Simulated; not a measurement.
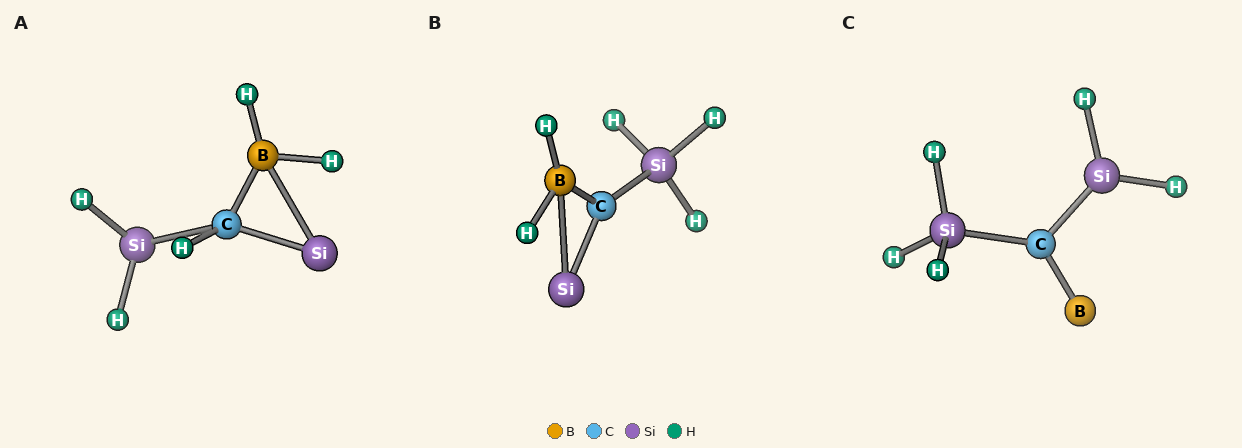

3 stationary structures of one formula. Geometries: PBE0-D4/def2-TZVP. Electronic energies: RHF-CCSD(T) (frozen core)/def2-TZVPP, without zero-point energy. No frequency run is at hand to confirm each as a minimum. Each is one conformer, not always the lowest.

**Which structure is the most stable?**

B is lowest; A lies 2.469 eV above it, C lies 2.572 eV above it.

Cost: 3 timed runs behind this (CCSD(T)/def2-TZVPP; inputs of 9 atoms) needed 60 to 78 s of wall time each, on 2 threads of Arm Neoverse V1. The hosts were shared, so the times are rough. The program was a development build.
